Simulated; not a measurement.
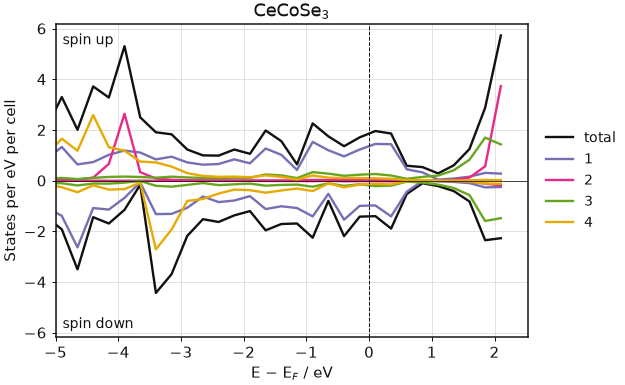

Density of states. Energies are counted from the Fermi level. The partial curves are projected on Löwdin-orthogonalised atomic shells. Spin-down states are drawn negative.

The material is CeCoSe3, space group P1 (No. 1), 5 atoms in the cell, a cell with substituted atoms.

DFT with PBE, PAW plane waves, Ueff = 5.87 eV on Ce f; Ueff = 6.67 eV on Co d, spin-polarised, 5×4×4 k mesh, 420 eV cutoff, Fermi-Dirac smearing of 0.1 eV.

Assign each number in the legend. The candidates: Ce 4f, Ce 5d, Co 3d, Se 4p.

1 is Se 4p; 2 is Ce 4f; 3 is Ce 5d; 4 is Co 3d.

Metal or insulator, and how many states lie at the Fermi level?

It is a metal. The density of states at the Fermi level is about 3.2 per eV and cell (mean within 0.25 eV), or 0.65 per atom.

The run may have settled in a state above the lowest, so this need not be the ground state. The structure was built from a prototype or by substitution, so it need not be a known phase.

Cost: the run behind this (5 atoms in its input) took 62 s (wall time) on 2 threads (processor not recorded). The program was a development build.
